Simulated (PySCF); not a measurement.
**C5H4OSSi: density, localisation and related maps**

```tsv
atom	x (Å)	y (Å)	z (Å)
C	2.2587	0.5756	-1.1039
C	1.2336	0.7807	-0.5117
C	0.0306	0.9947	0.1842
C	-0.4405	2.1591	0.5284
S	-1.1599	3.4525	1.0059
Si	-0.9690	-0.5227	0.7645
C	-0.4703	-1.9300	-0.4513
O	-1.0413	-2.9887	-0.4619
H	3.1560	0.4151	-1.6219
H	-2.4035	-0.2651	0.6739
H	-0.5674	-0.9167	2.1175
H	0.3743	-1.7551	-1.1499
```

Geometry: GFN2-xTB.

Level of theory: CAM-B3LYP/def2-SVPD, SCF density, gas phase in PySCF.

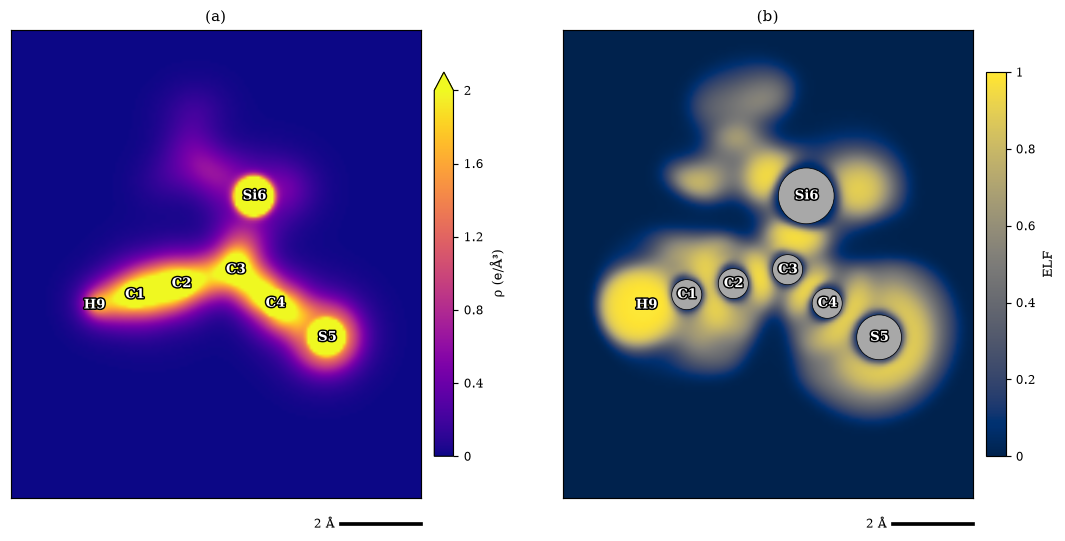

Figure 1. (a) total electron density; (b) ELF on the plane of atoms C4, C3 and Si6. Grey discs cover the atomic cores in the ELF map.

Question: Describe what can be read from this map.

Answer: The section cuts through C, S, Si and H sites. C–C (1.20 Å): the density is about 2.7 e/Å³ at the midpoint; the ELF peaks at about 0.85 between the atoms; a short, multiple covalent bond. C–S (1.56 Å): the density is about 1.8 e/Å³ at the midpoint; the ELF peaks at about 0.90 between the atoms; localised, covalent bonding. C–Si (1.91 Å): ρ is about 0.86 e/Å³ halfway; the ELF peaks at about 0.95 between the atoms: a shared electron pair. C–H (1.05 Å): ρ is about 2.1 e/Å³ halfway; the ELF climbs to about 1 towards the hydrogen, as it does in any bond to H; an ordinary covalent bond to hydrogen. C–C (1.30 Å): ρ is about 2.4 e/Å³ halfway; the ELF peaks at about 0.90 between the atoms (a multiple bond). The ELF also peaks beside S5, away from the bonds: lone-pair regions.

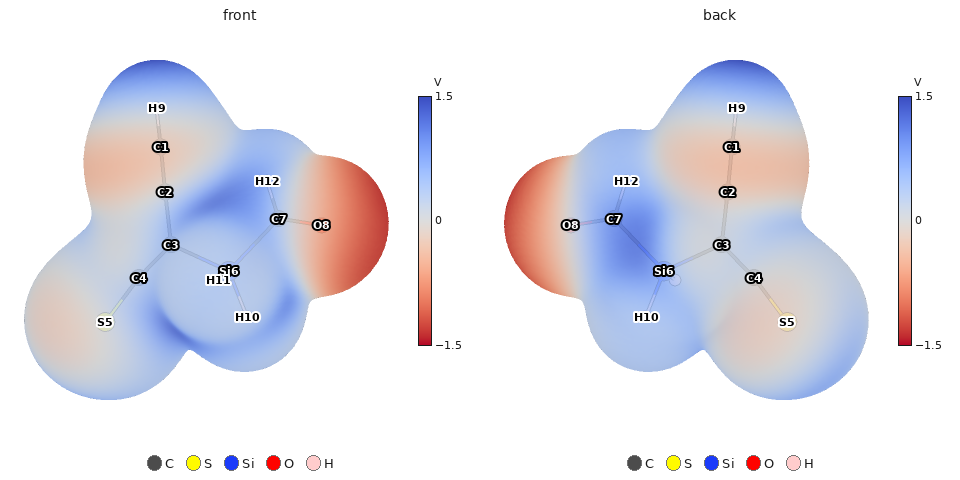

Figure 2. The electrostatic potential painted on the density surface at 0.001 e/bohr³, seen from the front and from behind; the colour scale runs from red (negative) to blue (positive).

Question: Describe the electrostatic potential map.

Answer: The most negative region (about −1.3 V) lies over O8, the most positive (about +1.3 V) over H9. O8 is a likely acceptor of a hydrogen bond.

Question: What dipole moment does the calculation give?

Answer: Its dipole moment is 1.89 D.

Cost: the TDDFT CAM-B3LYP/def2-SVPD run behind this (12 atoms in its input) took 91 s of wall time on one thread of Arm Neoverse N1, with a peak memory of 0.94 GiB. The host was shared with other jobs.
